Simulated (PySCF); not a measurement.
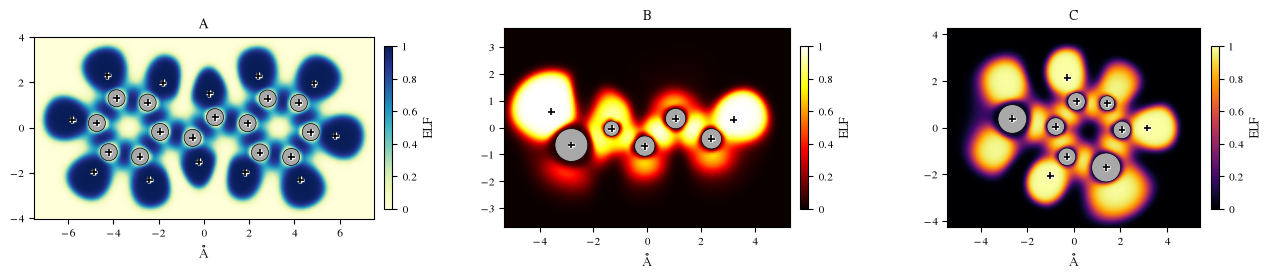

The electron localisation function of 3 systems, each on a plane through atoms (crosses mark nuclei in the plane; grey discs cover the cores).

These are results of PBE0/pcSseg-1, SCF density, gas phase, non-relativistic in PySCF 2.14.0, not measurements.

System 1: C₄H₆NPSi (SMILES [SiH3]c1cncpc1), the plane of atoms N4, C5 and P6. Geometry: GFN2-xTB.

```csv
atom,x (Å),y (Å),z (Å)
Si,2.1759,-0.1924,-0.1480
C,0.2952,0.0070,-0.0781
C,-0.4432,-0.7003,0.8715
N,-1.7493,-0.6500,1.0455
C,-2.5212,0.1095,0.3087
P,-2.0583,1.1755,-0.9954
C,-0.3476,0.8697,-0.9507
H,2.7786,0.8419,0.6957
H,2.5177,-1.5273,0.3408
H,2.6018,-0.0195,-1.5374
H,0.0702,-1.3713,1.5504
H,-3.5773,0.0523,0.5574
H,0.2532,1.4054,-1.6781
```

System 2: C₅H₁₄OSi (SMILES CC(C)(C)CO[SiH3]), the plane of atoms O6, Si7 and H19. Geometry: GFN2-xTB.

```xyz
21

C    -1.1008    1.3277   -0.4179
C    -0.8375   -0.0901    0.0922
C    -1.9097   -0.4862    1.1083
C    -0.8397   -1.0740   -1.0788
C     0.5376   -0.1296    0.7789
O     1.5455    0.2272   -0.1188
Si    3.1408    0.3436    0.1008
H    -1.1143    2.0340    0.4099
H    -0.3180    1.6239   -1.1112
H    -2.0591    1.3758   -0.9297
H    -1.7306   -1.4905    1.4862
H    -1.9154    0.2016    1.9512
H    -2.8914   -0.4650    0.6412
H    -0.6662   -2.0881   -0.7244
H    -1.7956   -1.0469   -1.5964
H    -0.0528   -0.8154   -1.7823
H     0.5450    0.5609    1.6322
H     0.7297   -1.1394    1.1644
H     3.5273    0.7542   -1.2391
H     3.4723    1.3327    1.1329
H     3.7238   -0.9392    0.5102
```

System 3: C₁₄H₁₂, the molecular plane. Geometry: PBE0-D3(BJ)/def2-SVP.

```json
{"atom": "C", "x (Å)": "-0.2453", "y (Å)": "-0.3074", "z (Å)": "0.3208"}
{"atom": "C", "x (Å)": "0.7138", "y (Å)": "0.3851", "z (Å)": "-0.3235"}
{"atom": "C", "x (Å)": "2.1568", "y (Å)": "0.2959", "z (Å)": "-0.1096"}
{"atom": "C", "x (Å)": "2.7468", "y (Å)": "-0.5664", "z (Å)": "0.8325"}
{"atom": "C", "x (Å)": "4.1257", "y (Å)": "-0.6104", "z (Å)": "0.9945"}
{"atom": "C", "x (Å)": "4.9559", "y (Å)": "0.2044", "z (Å)": "0.2215"}
{"atom": "C", "x (Å)": "4.3894", "y (Å)": "1.0646", "z (Å)": "-0.7167"}
{"atom": "C", "x (Å)": "3.0076", "y (Å)": "1.1081", "z (Å)": "-0.8783"}
{"atom": "C", "x (Å)": "-1.6881", "y (Å)": "-0.2162", "z (Å)": "0.1054"}
{"atom": "C", "x (Å)": "-2.5392", "y (Å)": "-1.0338", "z (Å)": "0.8680"}
{"atom": "C", "x (Å)": "-3.9210", "y (Å)": "-0.9907", "z (Å)": "0.7057"}
{"atom": "C", "x (Å)": "-4.4871", "y (Å)": "-0.1245", "z (Å)": "-0.2273"}
{"atom": "C", "x (Å)": "-3.6568", "y (Å)": "0.6962", "z (Å)": "-0.9939"}
{"atom": "C", "x (Å)": "-2.2778", "y (Å)": "0.6521", "z (Å)": "-0.8311"}
{"atom": "H", "x (Å)": "0.0524", "y (Å)": "-1.0237", "z (Å)": "1.0935"}
{"atom": "H", "x (Å)": "0.4155", "y (Å)": "1.1003", "z (Å)": "-1.0971"}
{"atom": "H", "x (Å)": "2.1178", "y (Å)": "-1.2133", "z (Å)": "1.4478"}
{"atom": "H", "x (Å)": "4.5609", "y (Å)": "-1.2886", "z (Å)": "1.7326"}
{"atom": "H", "x (Å)": "6.0398", "y (Å)": "0.1667", "z (Å)": "0.3519"}
{"atom": "H", "x (Å)": "5.0278", "y (Å)": "1.7071", "z (Å)": "-1.3278"}
{"atom": "H", "x (Å)": "2.5683", "y (Å)": "1.7852", "z (Å)": "-1.6162"}
{"atom": "H", "x (Å)": "-2.1001", "y (Å)": "-1.7154", "z (Å)": "1.6017"}
{"atom": "H", "x (Å)": "-4.5591", "y (Å)": "-1.6377", "z (Å)": "1.3119"}
{"atom": "H", "x (Å)": "-5.5710", "y (Å)": "-0.0866", "z (Å)": "-0.3585"}
{"atom": "H", "x (Å)": "-4.0919", "y (Å)": "1.3790", "z (Å)": "-1.7273"}
{"atom": "H", "x (Å)": "-1.6490", "y (Å)": "1.3040", "z (Å)": "-1.4410"}
```

Which map belongs to which system?

Answer. Panel A is system 3, C₁₄H₁₂: the plane holds C and H. C–C (1.35 Å): the ELF peaks at about 0.95 between the atoms; localised, covalent bonding. Panel B is system 2, C₅H₁₄OSi: the plane holds C, O, Si and H. C–O (1.40 Å): the ELF peaks at about 0.90 between the atoms, as expected for a polar covalent bond. Panel C is system 1, C₄H₆NPSi: the plane holds Si, C, N, P and H. C–N (1.31 Å): the ELF peaks at about 0.90 between the atoms; localised, covalent bonding.

Run times: 3 timed runs behind this (PBE0/pcSseg-1 NMR shielding; inputs of 13 to 26 atoms) took 52 to 72 s of wall time each, on 1 to 2 threads of various Intel Xeon processors. The hosts were shared with other jobs, which can slow a run.
